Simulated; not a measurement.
# C₂HF₃Si with the probe Ag+: a probe moved round a molecule, part 2 of 2

Aim: map the energy of C₂HF₃Si (SMILES FC1=C[Si]1(F)F) with the probe Ag+ over two coordinates, and find its wells, ridges and stiffness.

RHF/def2-SVP. Earlier steps stand in the parts before.

### Step 7. Grid point (2.34 Å, 3.12 Å)

File input.yaml:

```yaml
crystal:
  periodic: [false, false, false]
  atoms:
    - { symbol: F, position_ang: [-2.229775, 7.0e-06, -0.657343] }
    - { symbol: C, position_ang: [-1.06149, -1.1e-05, -0.092359] }
    - { symbol: C, position_ang: [-0.668782, -1.9e-05, 1.1894] }
    - { symbol: Si, position_ang: [0.689096, -5.0e-06, 0.051986] }
    - { symbol: F, position_ang: [1.635496, -1.239994, -0.245855] }
    - { symbol: F, position_ang: [1.635455, 1.240022, -0.245829] }
    - { symbol: H, position_ang: [-1.17777, -3.8e-05, 2.143905] }
    - { symbol: Ag, position_ang: [2.34, 0.0, 3.12] }
total_charge: 1
basis:
  gaussian: { orbitals: def2-SVP }
hamiltonian:
  xc: hf
output:
  forces: true
```

On the command line:

```
$ dft run input.yaml --threads 1 --pin off --max-ram 2560MiB --backend cpu --events-out ev --progress --plain --runs-dir out
```

Standard output (excerpt; [...] marks lines left out):

```text
Warning: RAYON_NUM_THREADS=1 ignored (pool sized by the plan → 1); use --threads N
[...]
Functional definition: HF
[...]
1220 factors; integrals over basis functions are off by at most 1.4e-3 eV
[...]
mean field -22015.64029360 eV, -809.0598580527 hartree, gradient 2.1e-5 eV, S^2 0.000000; 0 other end points of the search recorded, 0 dependent functions left out
[...]
reference -22015.64029360 eV, -809.0598580527 hartree; 36, 36 occupied and 88, 88 virtual orbitals, 1220 factors
Total energy: -22015.64029360 eV, -809.0598580527 hartree
Atom 0 at    -2.229775     0.000007    -0.657343 Å, force     0.817502    -0.000064     0.425097 eV/Å
Atom 1 at    -1.061490    -0.000011    -0.092359 Å, force    -0.509086     0.000091    -0.380886 eV/Å
Atom 2 at    -0.668782    -0.000019     1.189400 Å, force     0.145779    -0.000114     0.731524 eV/Å
Atom 3 at     0.689096    -0.000005     0.051986 Å, force    -0.590461     0.000056    -1.553104 eV/Å
Atom 4 at     1.635496    -1.239994    -0.245855 Å, force     0.146349     0.097696     0.397369 eV/Å
Atom 5 at     1.635455     1.240022    -0.245829 Å, force     0.146415    -0.097710     0.397360 eV/Å
Atom 6 at    -1.177770    -0.000038     2.143905 Å, force    -0.168826     0.000041    -0.028647 eV/Å
Atom 7 at     2.340000     0.000000     3.120000 Å, force     0.012329     0.000004     0.011288 eV/Å
Dipole moment:     0.790577    -0.000018     1.696642 e Å
```

Run time: 2.6 s. Hardware: 1 thread of Arm Neoverse V2, shared host; peak memory 0.26 GiB.

That is 12 kJ/mol from the zero.

### Step 8. Energy over the grid

183 points were computed, and 42 have no value (skipped by design, atoms too close, or no result). Energies in kJ/mol, from molecule and probe far apart, each relaxed in its own basis (no counterpoise correction):

```
z of the probe's Ag atom (Å) ↓, x of the probe's Ag atom (Å) →  −5.46  −4.68  −3.90  −3.12  −2.34  −1.56  −0.78  0.00  0.78  1.56  2.34  3.12  3.90  4.68  5.46
                                                          5.46      8     10     12     14     16     17     16    15    14    12    10     8     6     4     3
                                                          4.68      8     10     13     16     18     20     19    16    14    13    11     9     6     4     2
                                                          3.90      7     10     13     16     25     49     48    21    11    12    12     9     5     3     1
                                                          3.12      5      7      9     17    118      –      –   175    23    10    12     8     4     0    −1
                                                          2.34      1      1      0     20      –      –      –     –   256    60    23     5    −2    −4    −5
                                                          1.56     −5    −11    −15     35      –      –      –     –     –     –   152    10   −14   −13   −10
                                                          0.78    −13    −26    −11    404      –      –      –     –     –     –     –    85   −29   −24   −15
                                                          0.00    −21    −37    141      –      –      –      –     –     –     –     –   252   −39   −33   −20
                                                         −0.78    −25    −41    275      –      –      –      –     –     –     –     –   161   −47   −36   −22
                                                         −1.56    −24    −41     49      –      –      –      –     –     –     –   304   −11   −46   −31   −20
                                                         −2.34    −19    −33    −43     49    289    199     55    47    72    50    −6   −35   −32   −24   −17
                                                         −3.12    −15    −22    −33    −40    −36    −26    −15    −3     3    −4   −15   −21   −20   −17   −13
                                                         −3.90    −10    −14    −19    −22    −21    −16     −8    −2     0    −3    −8   −12   −13   −12   −10
                                                         −4.68     −7     −9    −11    −12    −11     −8     −4    −2    −1    −3    −5    −7    −8    −8    −8
                                                         −5.46     −5     −6     −7     −7     −6     −5     −3    −2    −2    −3    −4    −5    −6    −6    −6
```

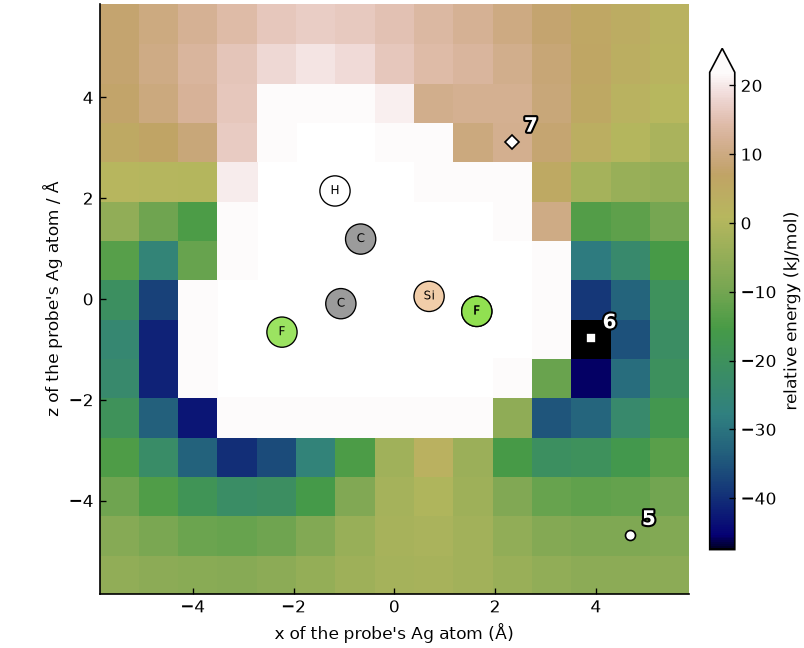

The map; numbers mark the steps of this session that print a point's run. The picture shows one coloured cell a grid point, labelled circles for the molecule's atoms, projected on the plane, one colour for all values above the top of the scale, blanks where no value was computed.

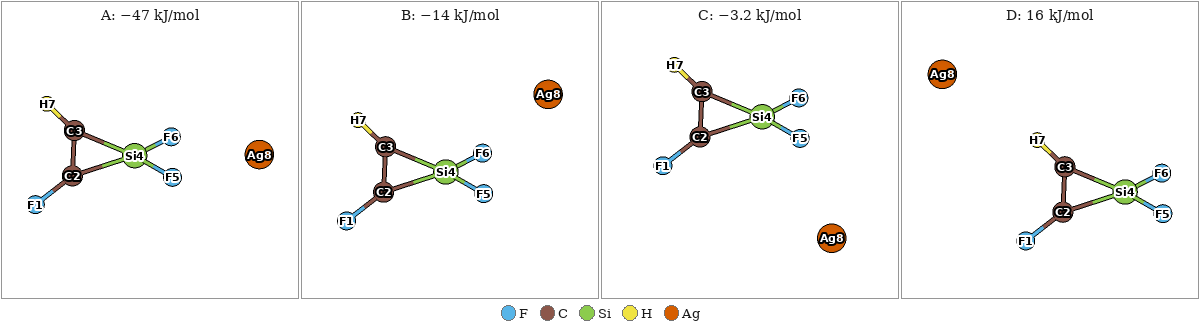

Structures on the grid, at one scale: A at (3.90 Å, −0.78 Å); B at (3.90 Å, 1.56 Å); C at (1.56 Å, −3.90 Å); D at (−3.12 Å, 4.68 Å).

The charge on the probe (e) at each point:

```
z of the probe's Ag atom (Å) ↓, x of the probe's Ag atom (Å) →  −5.46  −4.68  −3.90  −3.12  −2.34  −1.56  −0.78  0.00  0.78  1.56  2.34  3.12  3.90  4.68  5.46
                                                          5.46   1.00   1.00   1.00   1.00   0.99   0.99   0.99  0.99  0.99  1.00  1.00  1.00  1.00  1.00  1.00
                                                          4.68   1.00   1.00   0.99   0.99   0.99   0.98   0.98  0.98  0.98  0.99  0.99  1.00  1.00  1.00  1.00
                                                          3.90   1.00   0.99   0.99   0.98   0.96   0.95   0.93  0.93  0.95  0.97  0.98  0.99  0.99  1.00  1.00
                                                          3.12   0.99   0.99   0.97   0.94   0.96      –      –  0.89  0.84  0.91  0.95  0.97  0.99  0.99  1.00
                                                          2.34   0.99   0.98   0.95   0.90      –      –      –     –  0.69  0.77  0.88  0.94  0.97  0.99  0.99
                                                          1.56   0.98   0.97   0.93   0.84      –      –      –     –     –     –  0.82  0.88  0.95  0.98  0.99
                                                          0.78   0.98   0.95   0.90   0.84      –      –      –     –     –     –     –  0.83  0.91  0.97  0.99
                                                          0.00   0.98   0.94   0.91      –      –      –      –     –     –     –     –  0.83  0.89  0.96  0.98
                                                         −0.78   0.98   0.94   0.94      –      –      –      –     –     –     –     –  0.82  0.90  0.96  0.99
                                                         −1.56   0.98   0.95   0.92      –      –      –      –     –     –     –  0.84  0.86  0.93  0.97  0.99
                                                         −2.34   0.99   0.97   0.94   0.92   0.92   0.86   0.78  0.76  0.81  0.85  0.88  0.93  0.96  0.98  0.99
                                                         −3.12   0.99   0.98   0.97   0.95   0.94   0.94   0.94  0.93  0.93  0.94  0.95  0.97  0.98  0.99  1.00
                                                         −3.90   1.00   0.99   0.99   0.98   0.98   0.98   0.98  0.98  0.98  0.98  0.98  0.99  0.99  1.00  1.00
                                                         −4.68   1.00   1.00   0.99   0.99   0.99   0.99   0.99  0.99  0.99  0.99  0.99  1.00  1.00  1.00  1.00
                                                         −5.46   1.00   1.00   1.00   1.00   1.00   1.00   1.00  1.00  1.00  1.00  1.00  1.00  1.00  1.00  1.00
```

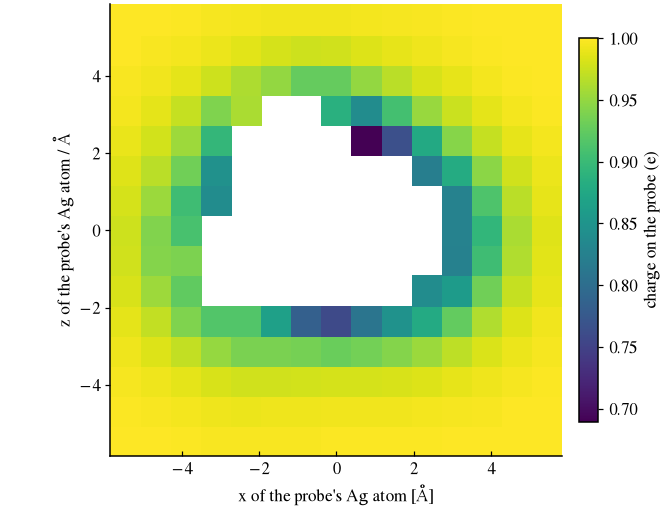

The charge on the probe over the grid. In the figure: one coloured cell a grid point, blanks where no value was computed.

On the same grid, largest force on an atom (eV/Å):

| z of the probe's Ag atom (Å) ↓, x of the probe's Ag atom (Å) → | −5.46 | −4.68 | −3.90 | −3.12 | −2.34 | −1.56 | −0.78 | 0.00 | 0.78 | 1.56 | 2.34 | 3.12 | 3.90 | 4.68 | 5.46 |
| --- | --- | --- | --- | --- | --- | --- | --- | --- | --- | --- | --- | --- | --- | --- | --- |
| 5.46 | 0.5 | 0.6 | 0.7 | 0.8 | 0.8 | 0.8 | 0.8 | 0.8 | 0.7 | 0.6 | 0.6 | 0.5 | 0.5 | 0.5 | 0.4 |
| 4.68 | 0.6 | 0.7 | 0.9 | 1.0 | 1.1 | 1.2 | 1.2 | 1.1 | 1.0 | 0.9 | 0.8 | 0.7 | 0.6 | 0.6 | 0.5 |
| 3.90 | 0.7 | 0.9 | 1.1 | 1.3 | 1.6 | 1.8 | 1.7 | 1.6 | 1.5 | 1.3 | 1.1 | 1.0 | 0.9 | 0.8 | 0.7 |
| 3.12 | 0.8 | 1.0 | 1.3 | 1.8 | 4.6 | – | – | 7.3 | 2.5 | 2.1 | 1.7 | 1.4 | 1.2 | 1.0 | 0.8 |
| 2.34 | 0.9 | 1.2 | 1.6 | 2.1 | – | – | – | – | 10.1 | 4.1 | 2.7 | 2.2 | 1.7 | 1.3 | 1.0 |
| 1.56 | 1.0 | 1.3 | 1.7 | 2.4 | – | – | – | – | – | – | 6.2 | 3.5 | 2.4 | 1.7 | 1.3 |
| 0.78 | 1.0 | 1.5 | 2.5 | 19.6 | – | – | – | – | – | – | – | 5.4 | 3.1 | 2.0 | 1.4 |
| 0.00 | 1.3 | 2.1 | 9.9 | – | – | – | – | – | – | – | – | 11.6 | 3.5 | 2.2 | 1.5 |
| −0.78 | 1.5 | 2.4 | 16.7 | – | – | – | – | – | – | – | – | 8.9 | 3.4 | 2.2 | 1.5 |
| −1.56 | 1.4 | 2.2 | 5.7 | – | – | – | – | – | – | – | 12.7 | 4.4 | 2.8 | 2.0 | 1.4 |
| −2.34 | 1.2 | 1.8 | 2.6 | 5.7 | 17.0 | 11.4 | 3.3 | 3.9 | 4.3 | 4.3 | 3.8 | 2.9 | 2.2 | 1.6 | 1.3 |
| −3.12 | 1.0 | 1.3 | 1.7 | 2.1 | 2.1 | 1.6 | 1.7 | 1.9 | 2.1 | 2.3 | 2.2 | 2.0 | 1.6 | 1.3 | 1.1 |
| −3.90 | 0.8 | 1.0 | 1.2 | 1.3 | 1.2 | 1.0 | 1.1 | 1.2 | 1.3 | 1.5 | 1.5 | 1.4 | 1.2 | 1.1 | 0.9 |
| −4.68 | 0.6 | 0.7 | 0.8 | 0.8 | 0.8 | 0.7 | 0.7 | 0.8 | 0.9 | 1.0 | 1.0 | 1.0 | 0.9 | 0.8 | 0.7 |
| −5.46 | 0.5 | 0.6 | 0.6 | 0.6 | 0.5 | 0.5 | 0.6 | 0.6 | 0.7 | 0.7 | 0.8 | 0.8 | 0.7 | 0.7 | 0.6 |

### Step 9. Outcome

This closing draws on all 2 parts.

| quantity | value |
| --- | --- |
| lowest point | (3.90 Å, −0.78 Å) [nearest 2 F at 2.64 Å], −47 kJ/mol |
| highest computed point (blank points may lie higher) | (−3.12 Å, 0.78 Å), 451 kJ/mol above the lowest |
| charge on the probe (e) | 0.69 at (0.78 Å, 2.34 Å) to 1.00 at (−5.46 Å, −5.46 Å); 0.90 at the lowest point |
| largest force on an atom (eV/Å) | 0.4 at (5.46 Å, 5.46 Å) to 19.6 at (−3.12 Å, 0.78 Å); 3.4 at the lowest point |
| time for the whole task | 8.2 min on 1 thread, shared host |

The lowest computed point is at (3.90 Å, −0.78 Å) [nearest 2 F at 2.64 Å], −47 kJ/mol from molecule and probe far apart, each relaxed in its own basis (no counterpoise correction). The grid is coarse, so the lowest point of the scanned range may lie between grid points; coordinates that were held can hide deeper minima. The highest computed point, (−3.12 Å, 0.78 Å) [nearest 1 F at 1.69 Å], lies 451 kJ/mol above the lowest. Between some neighbouring points the energy changes steeply, from close contacts of the rigid frames or a change of state; the map doesn't tell which. No counterpoise correction was made, so wells between separate parts tend to come out somewhat too deep.
